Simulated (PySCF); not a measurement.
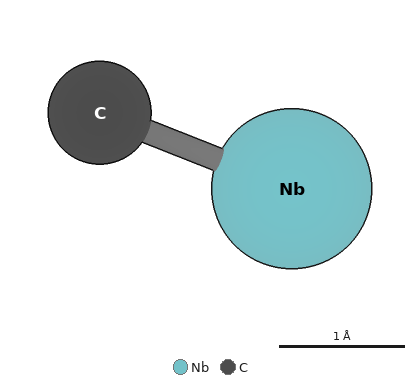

A diatomic species, drawn at its LDA/x2c-TZVPPall (UKS) bond length. Charge 0, doublet. Singly occupied orbitals: δ↑. Program: PySCF 2.14.0; spin-free X2C-1e, Gaussian nucleus.

Give the equilibrium distance, the harmonic wavenumber and the dissociation energy to ground-configuration atoms with B97-3/x2c-TZVPPall (UKS); CCSD(T)/x2c-TZVPPall (ROHF); CCSD/x2c-TZVPPall (ROHF); HF/x2c-TZVPPall (ROHF); LDA/x2c-TZVPPall (UKS); PBEsol/x2c-TZVPPall (UKS); TPSSh/x2c-TZVPPall (UKS); r2SCAN/x2c-TZVPPall (UKS).

The species is CNb.

```csv
level,r_e (Å),ω_e (cm⁻¹),D_e (eV)
B97-3/x2c-TZVPPall (UKS),1.668,1097,5.53
CCSD(T)/x2c-TZVPPall (ROHF),1.702,1039,5.28
CCSD/x2c-TZVPPall (ROHF),1.681,1069,4.61
HF/x2c-TZVPPall (ROHF),1.631,1206,0.60
LDA/x2c-TZVPPall (UKS),1.683,1039,6.86
PBEsol/x2c-TZVPPall (UKS),1.695,1022,6.18
TPSSh/x2c-TZVPPall (UKS),1.694,1008,5.28
r2SCAN/x2c-TZVPPall (UKS),1.699,987,5.06
```

The run warned: large T1 diagnostic; the curve is not smooth near the minimum. The determinant isn't a pure spin state (⟨S²⟩ up to 1.32).
